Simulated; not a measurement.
**Run report: C2H2O, single-point calculation**

The run: single-point calculation of C2H2O. Method and program: CCSD/def2-mTZVP, RHF.

A bond length was changed on purpose from its optimised value.

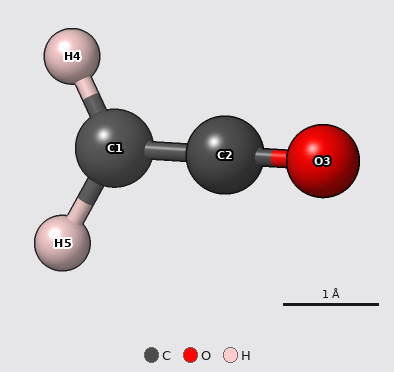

Fig. 1: The structure as given in the input (ball-and-stick view, seen at a tilt; atoms are numbered from 1 in the order of the input). Bond lengths as drawn: C–C 1.31 Å, C–H 1.08 to 1.19 Å and C–O 1.16 Å.

**The input**
```yaml
crystal:
  periodic: [false, false, false]
  atoms:
    - {symbol: C, position_ang: [-0.373129, 0.171769, -0.265090]}
    - {symbol: C, position_ang: [0.523971, -0.537031, 0.368110]}
    - {symbol: O, position_ang: [1.317671, -1.164231, 0.928310]}
    - {symbol: H, position_ang: [-1.215429, -0.324531, -0.723490]}
    - {symbol: H, position_ang: [-0.248500, 1.351400, -0.326800]}
basis:
  gaussian:
    orbitals: def2-mTZVP
total_charge: 0
correlation:
  method: ccsd
```

Hardware: 1 thread of AMD EPYC (Zen 3), 192 GiB of memory available, shared host.

Launched with:
```bash
dft run in.yaml --threads 1 --pin off --max-ram 2610MiB --events-out events.jsonl --progress --plain --runs-dir runs
```

**Log**
```
Functional definition: HF
  name "HF"
  exchange = exact_x
  correlation = 0
634 factors; integrals over basis functions are off by at most 1.2e-3 eV
mean field evaluation 1: about -4127.7228 eV, gradient 3.1e1 eV
mean field evaluation 2: about -4127.7297 eV, gradient 3.1e1 eV
mean field evaluation 4: about -4129.7527 eV, gradient 4.1e0 eV
mean field evaluation 8: about -4129.8067 eV, gradient 2.0e-1 eV
mean field evaluation 16: about -4129.7900 eV, gradient 1.4e0 eV
mean field -4129.80713807 eV, -151.7676130404 hartree, gradient 5.8e-6 eV, S^2 0.000000; 0 other end points of the search recorded, 0 dependent functions left out
3 core orbitals not correlated: weight in the atoms' cores, before any rotation towards them, 1.000 or more for the frozen orbitals, at most 0.000 for the correlated occupied ones
reference -4129.80713807 eV, -151.7676130404 hartree; 8, 8 occupied and 57, 57 virtual orbitals, 634 factors
second order -12.28779037 eV of doubles, -0.00000000 eV of singles
cycle   1  -12.06210553 eV  change    2.3e-1 eV  update   1.1e-1
cycle   2  -12.47643499 eV  change   -4.1e-1 eV  update   3.7e-2
cycle   3  -12.59510327 eV  change   -1.2e-1 eV  update   1.7e-2
cycle   4  -12.58958948 eV  change    5.5e-3 eV  update   4.0e-3
cycle   5  -12.58930758 eV  change    2.8e-4 eV  update   1.3e-3
cycle   6  -12.59015931 eV  change   -8.5e-4 eV  update   4.6e-4
cycle   7  -12.58979308 eV  change    3.7e-4 eV  update   1.8e-4
cycle   8  -12.58987384 eV  change   -8.1e-5 eV  update   6.1e-5
cycle   9  -12.58989060 eV  change   -1.7e-5 eV  update   2.3e-5
cycle  10  -12.58988069 eV  change    9.9e-6 eV  update   6.1e-6
Total energy: -4142.39701876 eV, -152.2302826220 hartree
```

**Summary**

- outcome: converged
- total energy: −152.230283 hartree
- SCF energy: −151.767613 hartree
- MP2 energy: −152.219181 hartree
- CCSD energy: −152.230283 hartree
- correlation energy: −0.462670 hartree
- basis functions: 68
- T1 diagnostic: 0.017
- SCF solution under orbital rotations: stable
- wall time: 1.4 s
- peak memory: 0.18 GiB
